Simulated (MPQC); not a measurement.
**doublet GaH2F−: a chain of runs**

Aim: the energy (doublet GaH2F−, UB3LYP/pcseg-0), then a single-point energy (singlet GaH2F, B3LYP/pcseg-1), then the energy (doublet GaH2F−, UB3LYP/pcseg-1), then a single-point energy (singlet GaH2F, B3LYP/pcseg-2), then a single-point energy (doublet GaH2F−, UB3LYP/pcseg-2) of FGaH2. 

The calculation is run with MPQC 2.3.1.

7 further runs of the same task are left out: 7 set aside as unsound or not needed.

**1. Starting point**

GaH2F−: 4 atoms, total charge -1, spin state doublet. As SMILES of the parent species, `[H][Ga]([H])[F]`. Geometry: a GFN2-xTB relaxation, a rough one for these elements and not checked as a minimum. That shape belongs to the parent species and isn't relaxed for this state.

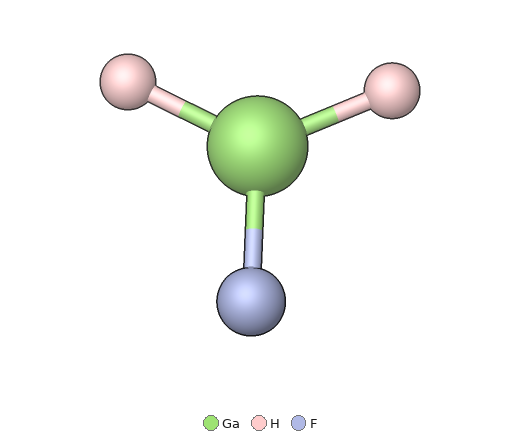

Viewed from a chosen angle; gallium green, hydrogen pink, fluorine light blue.

**2. A single-point energy at UB3LYP/pcseg-0 (run 1)**

File mol.in:

```
% FGaH2
molecule<Molecule>: (
    symmetry = c1
    unit = angstrom
    { atoms geometry } = {
        Ga [ 0.051230       0.085260       0.000790 ]
        H  [ 1.586900      -0.059960       0.013870 ]
        H  [ -0.797470       1.373580      -0.018980 ]
        F  [ -0.840670      -1.398880       0.004310 ]
    }
)
basis<GaussianBasisSet>: (
    name = "pcseg-0"
    molecule = $:molecule
    basisdir = "."
    puream = yes
)
mpqc: (
    checkpoint = no
    savestate = no
    restart = no
    do_energy = yes
    do_gradient = no
    optimize = no
    mole<UKS>: (
        molecule = $:molecule
        basis = $:basis
        total_charge = -1
        multiplicity = 2
        memory = 1000000000
        print_evals = yes
        maxiter = 70
        value_accuracy = 1e-08
        functional<StdDenFunctional>: ( name = "B3LYP" )
        integrator<RadialAngularIntegrator>: ( grid = fine )
        guess_wavefunction<UHF>: (
            molecule = $:molecule
            total_charge = -1
            multiplicity = 2
            memory = 1000000000
            value_accuracy = 1e-3
            basis<GaussianBasisSet>: (
                name = "3-21G"
                molecule = $:molecule
            )
        )
    )
)
```

The basis set pcseg-0 is read from a file made from the Basis Set Exchange's data (not shown).

The run is started by

```
$ mpqc mol.in > mol.out
```

Output, cut to the lines that bear on the results:

```text
MPQC: Massively Parallel Quantum Chemistry
[...]
      USCF::init: total charge = -1
[...]
      iter     1 energy = -2005.3443706905 delta = 4.26611e-01
[...]
  WARNING: BeckeIntegrationWeight usually uses the atomic maximum
           probability radius, however this is not available for
[...]
  Integrated electron density error = 0.003386461900
  iter     1 energy = -2023.1316063059 delta = 3.99857e-01
[...]
  Integrated electron density error = 0.000276148653
  iter    26 energy = -2023.2629776774 delta = 2.74164e-08
  Integrated electron density error = 0.000276148652
  iter    27 energy = -2023.2629776774 delta = 2.10640e-08
  Integrated electron density error = 0.000276148653
  iter    28 energy = -2023.2629776774 delta = 1.80769e-08
  Integrated electron density error = 0.000276148650
  iter    29 energy = -2023.2629776774 delta = 1.08418e-08
[...]
  <S^2>      = 0.752206
  total scf energy = -2023.2629776774
Value of the MolecularEnergy: -2023.2629776774
[...]
        symmetry = c1
[...]
        nbasis = 35
[...]
      nalpha = 22
      nbeta = 21
[...]
```

Wall time 9.9 s (1 thread of AMD EPYC 9R14 (Zen 4), shared host); peak memory 0.49 GiB.

**3. Singlet neutral GaH2F: a single-point energy at B3LYP/pcseg-1 (run 2)**

mol.in: that of step 2 with these lines changed.

```diff
@@ -12,3 +12,3 @@
 basis<GaussianBasisSet>: (
-    name = "pcseg-0"
+    name = "pcseg-1"
     molecule = $:molecule
@@ -24,7 +24,6 @@
     optimize = no
-    mole<UKS>: (
+    mole<CLKS>: (
         molecule = $:molecule
         basis = $:basis
-        total_charge = -1
-        multiplicity = 2
+        total_charge = 0
         memory = 1000000000
@@ -35,6 +34,5 @@
         integrator<RadialAngularIntegrator>: ( grid = fine )
-        guess_wavefunction<UHF>: (
+        guess_wavefunction<CLHF>: (
             molecule = $:molecule
-            total_charge = -1
-            multiplicity = 2
+            total_charge = 0
             memory = 1000000000
```

The basis set pcseg-1 is read from a file made from the Basis Set Exchange's data (not shown).

The run is started by

```
$ mpqc mol.in > mol.out
```

Output, cut to the lines that bear on the results:

```text
MPQC: Massively Parallel Quantum Chemistry
[...]
      CLSCF::init: total charge = 0
[...]
      nbasis = 36
[...]
      iter     1 energy = -2002.1548479955 delta = 4.13689e-01
[...]
  WARNING: BeckeIntegrationWeight usually uses the atomic maximum
           probability radius, however this is not available for
[...]
  Integrated electron density error = 0.012519090502
  iter     1 energy = -2025.2195017421 delta = 3.03759e-01
[...]
  Integrated electron density error = -0.000372077837
  iter     9 energy = -2025.7425189488 delta = 6.99567e-06
  Integrated electron density error = -0.000372083849
  iter    10 energy = -2025.7425189493 delta = 1.33438e-06
  Integrated electron density error = -0.000372083414
  iter    11 energy = -2025.7425189494 delta = 3.43437e-07
  Integrated electron density error = -0.000372083326
  iter    12 energy = -2025.7425189494 delta = 3.01758e-08
[...]
  LUMO is    22   A =  -0.070567
  total scf energy = -2025.7425189494
Value of the MolecularEnergy: -2025.7425189494
[...]
        symmetry = c1
[...]
```

Wall time 6.3 s (1 thread of AMD EPYC 9R14 (Zen 4), shared host); peak memory 0.49 GiB.

**4. A single-point energy at UB3LYP/pcseg-1 (run 3)**

mol.in: that of step 3 with these lines changed.

```diff
@@ -24,6 +24,7 @@
     optimize = no
-    mole<CLKS>: (
+    mole<UKS>: (
         molecule = $:molecule
         basis = $:basis
-        total_charge = 0
+        total_charge = -1
+        multiplicity = 2
         memory = 1000000000
@@ -34,5 +35,6 @@
         integrator<RadialAngularIntegrator>: ( grid = fine )
-        guess_wavefunction<CLHF>: (
+        guess_wavefunction<UHF>: (
             molecule = $:molecule
-            total_charge = 0
+            total_charge = -1
+            multiplicity = 2
             memory = 1000000000
```

The basis set pcseg-1 is read from a file made from the Basis Set Exchange's data (not shown).

The run is started by

```
$ mpqc mol.in > mol.out
```

Output, cut to the lines that bear on the results:

```text
MPQC: Massively Parallel Quantum Chemistry
[...]
      USCF::init: total charge = -1
[...]
      iter     1 energy = -2005.3443706905 delta = 4.26611e-01
[...]
  WARNING: BeckeIntegrationWeight usually uses the atomic maximum
           probability radius, however this is not available for
[...]
  Integrated electron density error = 0.011979106018
  iter     1 energy = -2025.2137729205 delta = 3.05337e-01
[...]
  Integrated electron density error = -0.000381379844
  iter    33 energy = -2025.7335136946 delta = 2.37465e-08
  Integrated electron density error = -0.000381379839
  iter    34 energy = -2025.7335136946 delta = 1.55922e-08
  Integrated electron density error = -0.000381379838
  iter    35 energy = -2025.7335136946 delta = 1.25752e-08
  Integrated electron density error = -0.000381379838
  iter    36 energy = -2025.7335136946 delta = 1.12741e-08
[...]
  <S^2>      = 0.752554
  total scf energy = -2025.7335136946
Value of the MolecularEnergy: -2025.7335136946
[...]
        symmetry = c1
[...]
        nbasis = 51
[...]
      nalpha = 22
      nbeta = 21
[...]
```

It took 30 s on 1 thread of AMD EPYC 9R14 (Zen 4), shared host; peak memory 0.49 GiB.

Run 4 isn't shown in full; the table further down has it.

**5. A single-point energy at UB3LYP/pcseg-2 (run 5)**

mol.in: that of step 4 with these lines changed.

```diff
@@ -12,3 +12,3 @@
 basis<GaussianBasisSet>: (
-    name = "pcseg-1"
+    name = "pcseg-2"
     molecule = $:molecule
```

The basis set pcseg-2 is read from a file made from the Basis Set Exchange's data (not shown).

The run is started by

```
$ mpqc mol.in > mol.out
```

Output, cut to the lines that bear on the results:

```text
MPQC: Massively Parallel Quantum Chemistry
[...]
      USCF::init: total charge = -1
[...]
      iter     1 energy = -2005.3443706905 delta = 4.26611e-01
[...]
  WARNING: BeckeIntegrationWeight usually uses the atomic maximum
           probability radius, however this is not available for
[...]
  Integrated electron density error = -0.020235459299
  iter     1 energy = -2021.2415150009 delta = 1.82732e+00
[...]
  Integrated electron density error = -0.000123494690
  iter    39 energy = -2026.0655981648 delta = 1.72704e-08
  Integrated electron density error = -0.000123494690
  iter    40 energy = -2026.0655981648 delta = 1.32770e-08
  Integrated electron density error = -0.000123494690
  iter    41 energy = -2026.0655981648 delta = 1.14469e-08
  Integrated electron density error = -0.000123494691
  iter    42 energy = -2026.0655981648 delta = 1.07963e-08
[...]
  <S^2>      = 0.752154
  total scf energy = -2026.0655981648
Value of the MolecularEnergy: -2026.0655981648
[...]
        symmetry = c1
[...]
        nbasis = 101
[...]
      nalpha = 22
      nbeta = 21
[...]
```

Run time: 2.7 min. Hardware: 1 thread of AMD EPYC 9R14 (Zen 4), shared host; peak memory 0.52 GiB.

**6. Overview of the runs**

```tsv
run	level	partner	energy (Eh)	⟨S²⟩	wall time
1	UB3LYP/pcseg-0	anion	-2023.262978	0.752	9.9 s
2	B3LYP/pcseg-1	base	-2025.742519	–	6.3 s
3	UB3LYP/pcseg-1	anion	-2025.733514	0.753	30 s
4	B3LYP/pcseg-2	base	-2026.066982	–	46 s
5	UB3LYP/pcseg-2	anion	-2026.065598	0.752	2.7 min
```

**7. Results**

```
                                                        quantity           value
                             run 5, UB3LYP/pcseg-2: total energy  -2026.06560 Eh
                                     run 5, UB3LYP/pcseg-2: ⟨S²⟩           0.752
vertical electron affinity (to the doublet anion), B3LYP/pcseg-1       -0.245 eV
vertical electron affinity (to the doublet anion), B3LYP/pcseg-2       -0.038 eV
```

What this shows: At B3LYP/pcseg-1: the anion lies 0.25 eV (23.6 kJ/mol) above the neutral: the electron isn't bound at this level, and such a value depends on the basis. Without diffuse functions anions come out too high. At B3LYP/pcseg-2: the anion lies 0.04 eV (3.6 kJ/mol) above the neutral: the electron isn't bound at this level, and such a value depends on the basis. All runs together took 4.2 min, the longest 2.7 min.
